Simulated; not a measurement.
## Electronic structure of COSSn (SMILES O=[C]1[S+]=[Sn-]1) in real space

The calculation's input:

```
crystal:
  periodic: [false, false, false]
  atoms:
    - {symbol: C, position_ang: [-1.101595, -3.761592, 1.614333]}
    - {symbol: O, position_ang: [-1.950911, -4.328385, 2.214300]}
    - {symbol: S, position_ang: [-0.662244, -3.775925, -0.161981]}
    - {symbol: Sn, position_ang: [0.629275, -2.386836, 1.438659]}
basis:
  gaussian:
    orbitals: def2-TZVPD
hamiltonian:
  xc: {name: PBE0}
output:
  forces: true
  orbitals: {seedname: orbitals}
```

Command:

```sh
dft run input.yaml --threads 1 --pin off --max-ram 2610MiB --events-out events.jsonl --progress --plain --runs-dir runs
```

Geometry: PBE0-D3(BJ)/def2-SVP; core potentials replace the inner electrons of Sn.

Method: isolated molecule in a Gaussian basis; Kohn-Sham density functional theory, functional PBE0.

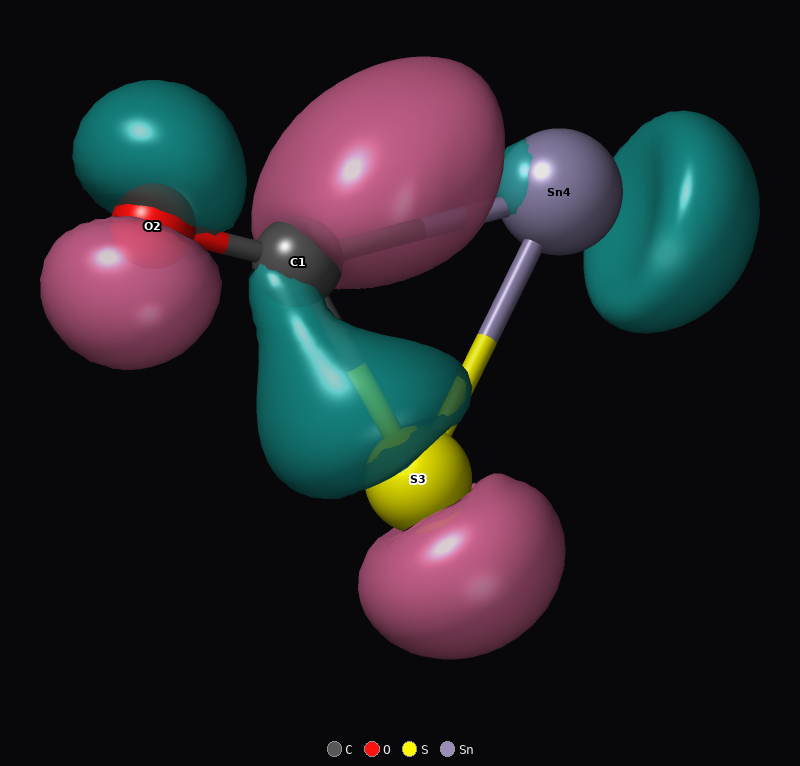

Figure 1. The HOMO at ±0.15 Å⁻³ᐟ² (teal and pink are the two phases), seen at an oblique angle.

What is the character of this orbital?

Its weight (Hirshfeld) is mainly on Sn4 (about 30 %), O2 (about 25 %), S3 (about 25 %) and C1 (about 20 %); it is symmetric in the molecular plane (an in-plane orbital: σ, lone-pair or in-plane π type). Its energy is −6.00 eV.

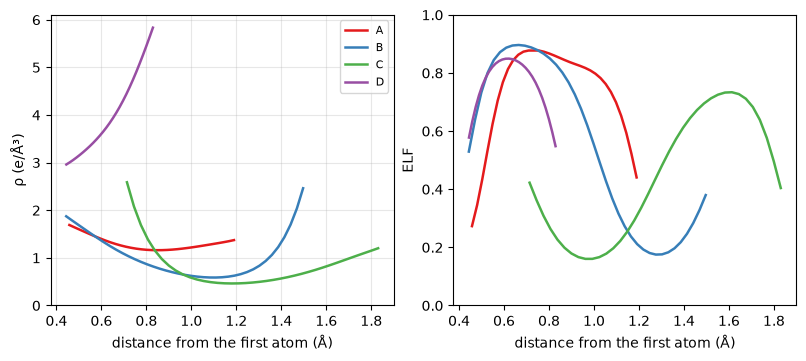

Figure 2. Electron density and ELF along straight lines between neighbouring atoms. The curves leave out the atomic cores.

Which curve belongs to which contact (C–O, C–S, C–Sn and Sn–S)? The first atom named is at distance zero.

Curve A: C–S (1.83 Å): the density is about 1.2 e/Å³ at the midpoint; the ELF peaks at about 0.90 between the atoms (localised, covalent bonding). Curve B: C–Sn (2.22 Å): the density is about 0.59 e/Å³ at the midpoint; the ELF peaks at about 0.90 in the valence shell of C, 0.7 Å from its nucleus, and drops to about 0.20 between the two atoms. Curve C: Sn–S (2.48 Å): ρ is about 0.47 e/Å³ halfway; the ELF peaks at about 0.75 in the valence shell of S, 0.9 Å from its nucleus, and drops to about 0.15 between the two atoms. Curve D: C–O (1.18 Å): the density is about 3.6 e/Å³ at the midpoint; the ELF peaks at about 0.85 between the atoms: a multiple bond.

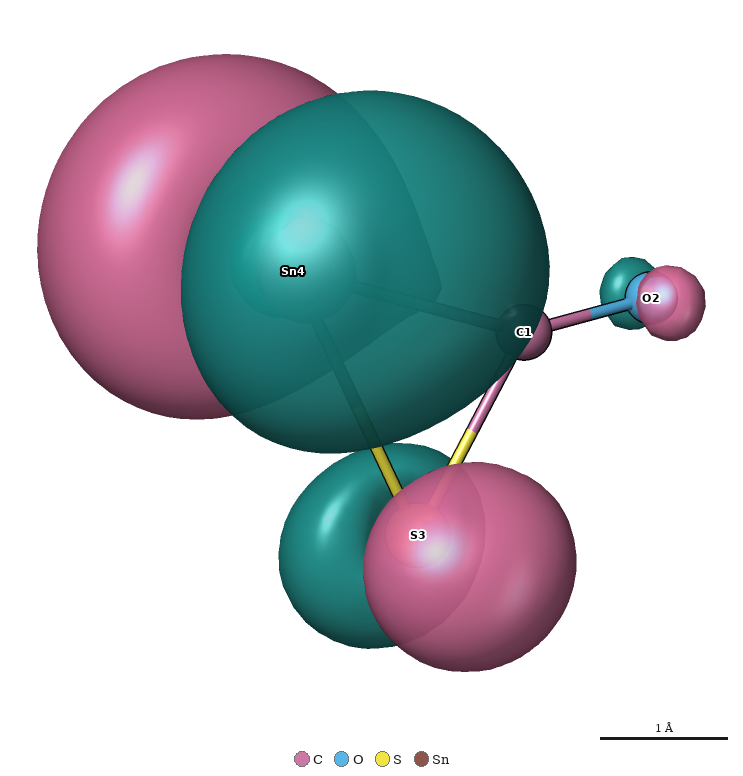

Figure 3. The LUMO at ±0.1 Å⁻³ᐟ² (teal and pink are the two phases), seen at a tilt.

What is the character of this orbital?

By Hirshfeld shares it lies mainly on Sn4 (about 80 %) and S3 (about 15 %); it changes sign across the molecular plane (π type). Its energy is −3.27 eV.

Run time: the run behind this (4 atoms in its input) took 10 s of wall time on one thread of Arm Neoverse V1. The host was shared with other jobs. The program was a development build.
